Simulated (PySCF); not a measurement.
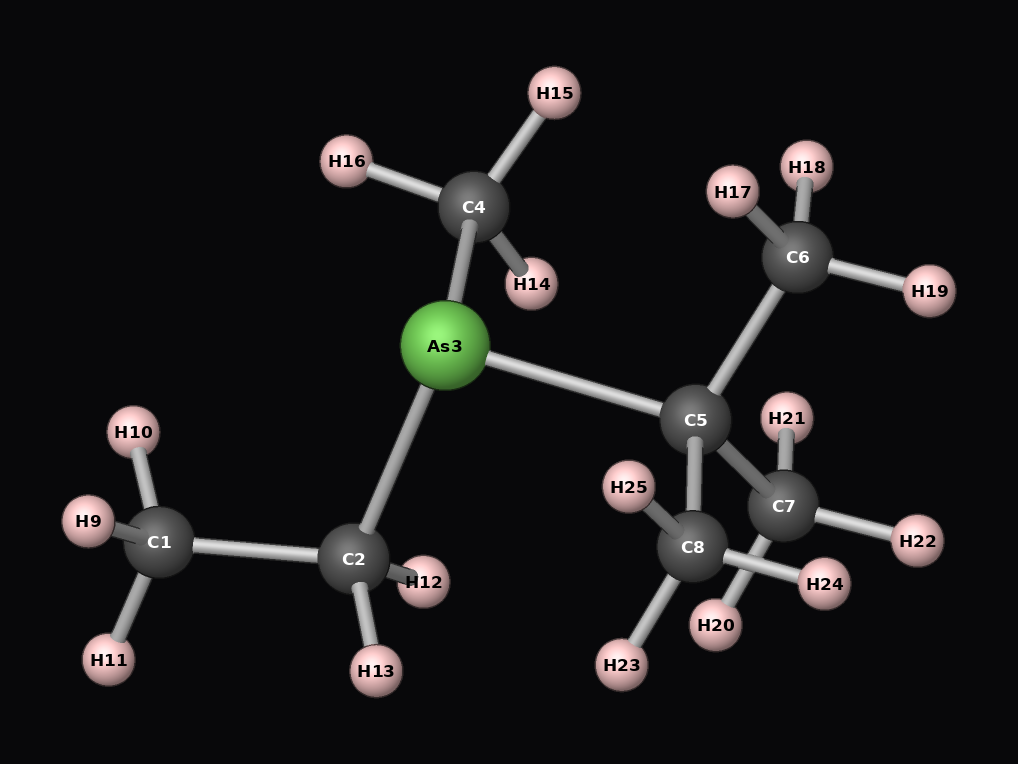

The questions are on isotropic NMR shieldings of the H atoms. The geometry was computed by an optimisation with GFN2-xTB. No frequency run is at hand to confirm it as a minimum. Properties computed with GIAO PBE0/pcSseg-1 NMR shielding, non-relativistic, gas phase (PySCF 2.14.0).

List the isotropic NMR shieldings of the H atoms.

```tsv
atom	σ (ppm)
H9	30.47
H10	30.71
H11	30.19
H12	30.51
H13	30.21
H14	31.00
H15	30.78
H16	30.61
H17	30.45
H18	30.54
H19	30.78
H20	30.55
H21	30.45
H22	30.81
H23	30.46
H24	30.75
H25	30.39
```

The geometry is semi-empirical. Around As such bond lengths and angles can be off by a tenth of an ångström or more and by several degrees, and values that hang on the shape move with them.

Time and hardware: the PBE0/pcSseg-1 NMR shielding run behind this (25 atoms in its input) took 88 s (wall time) on one thread (processor not recorded).
